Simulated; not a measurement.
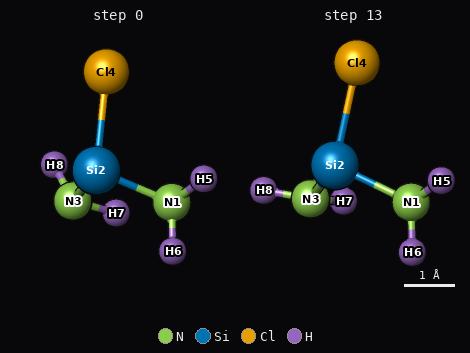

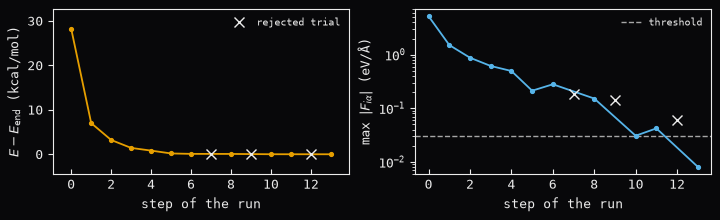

First and last geometry of a relaxation of SiN$_{2}$H$_{4}$Cl (multiplicity 2) (coarse preliminary run), with the history of the run. A ball-and-stick model, seen from a free direction.

The start comes from a force field.

All numbers below come from UKS PBE-D4/def2-SVP.

Input
```yaml
crystal:
  periodic: [false, false, false]
  atoms:
    - {symbol: N, position_ang: [-0.104200, 1.126600, -0.193100]}
    - {symbol: Si, position_ang: [-0.816300, -0.357000, 0.103700]}
    - {symbol: N, position_ang: [0.537200, -0.882000, 0.906300]}
    - {symbol: Cl, position_ang: [-0.805200, -1.344000, -1.674500]}
    - {symbol: H, position_ang: [-0.681700, 1.620500, -0.959800]}
    - {symbol: H, position_ang: [-0.250200, 1.768400, 0.622000]}
    - {symbol: H, position_ang: [1.326700, -0.232300, 0.632000]}
    - {symbol: H, position_ang: [0.885800, -1.757400, 0.507400]}
basis:
  gaussian: {orbitals: def2-SVP}
magnetization: {spin_polarized: true, initial_magnetization: 1}
hamiltonian: {xc: pbe, dispersion: d4}
relax: {f_tol: 0.03, max_steps: 200}
```

Launched with:
```bash
dft run in.yaml --threads 4 --pin off --events-out ev --progress --plain --max-ram 10444MiB
```

**Did the run converge, and what did it change?**

It converged. The energy falls by 28.2 kcal/mol in 10 accepted moves (13 points after the start). Largest force component: 5.2 eV/Å at the start, 0.0081 eV/Å at the end. The line search rejected the trial steps at points 7, 9, 12 of the run, counted from 0. H8 moves most after the best rigid fit: 0.74 Å. Largest moves by element: H 0.74 Å, Cl 0.39 Å, N 0.34 Å, Si 0.23 Å. Near-neighbour distances that change, for instance: Si2–Cl4 2.034 → 2.127 Å, Si2–N3 1.659 → 1.733 Å, N1–Si2 1.672 → 1.745 Å, N1–H5 1.079 → 1.024 Å. Bond angles that change, for instance: N1–Si2–N3 91.1° → 104.6°, Si2–N3–H7 106.8° → 119.2°, N3–Si2–Cl4 105.4° → 117.1°.

Timing: the run behind this (8 atoms in its input) took 12 s (wall time) on 4 threads of Intel Xeon Platinum 8581C. The host was shared, so the time is rough. The program was a development build.
